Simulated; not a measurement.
# Electrostatic potential of NiAl(110)

A slab of NiAl(110) between vacuum on both sides (PBE with spin–orbit coupling, 12 × 10 k-points in the plane). The curve is the electrostatic potential energy of an electron, averaged over planes parallel to the surface; zero is the Fermi level.

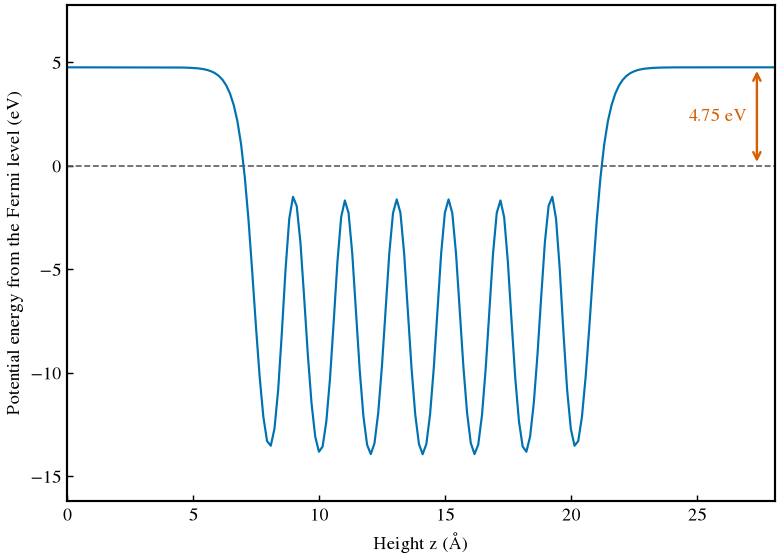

Away from the slab the potential is flat, and its height above the Fermi level is the work function: 4.75 eV on both faces. Near the atoms the curve depends on how their cores are smoothed; only its flat parts count here. With so few layers the work function can still change by about a tenth of an eV as the slab grows.

Values given without a source come from calculations.

Cost of the run (SCF, PBE, spin-orbit, AlNi, 14 atoms, k-mesh 12×10×1, cutoff 420 eV): 11 min of wall time on 2 threads of AMD EPYC 7R13 (Zen 3), shared host.
